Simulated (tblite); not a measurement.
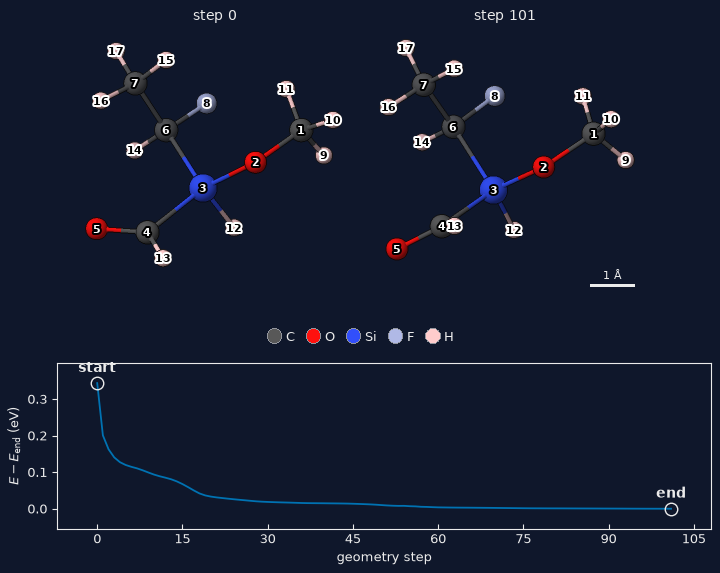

First and last geometry of a relaxation of C4H9FO2Si, with the history of the run. Style: ball-and-stick. Shown at a tilt.

Method: GFN2-xTB geometry optimisation, gas phase (tblite 0.8.0). 

What do the curves and the structures tell?

It converged. H13 moves most after the best rigid fit: 0.80 Å. By element the largest moves are H 0.80 Å, O 0.53 Å, Si 0.24 Å, F 0.20 Å, C 0.19 Å. Near-neighbour distances that change, for instance: O2–Si3 1.686 → 1.616 Å, Si3–C6 1.872 → 1.935 Å, C6–F8 1.357 → 1.401 Å, Si3–H12 1.495 → 1.463 Å. Bond angles that change, for instance: C1–O2–Si3 118.0° → 130.2°, O2–Si3–C4 112.3° → 100.9°, O2–Si3–H12 104.6° → 114.3°. Among other motions, groups turn about Si3–C4 by about 40°. Over 101 geometry steps the energy falls by 0.344 eV. The run took 0.68 s on 1 thread of Arm Neoverse V1 (shared host).
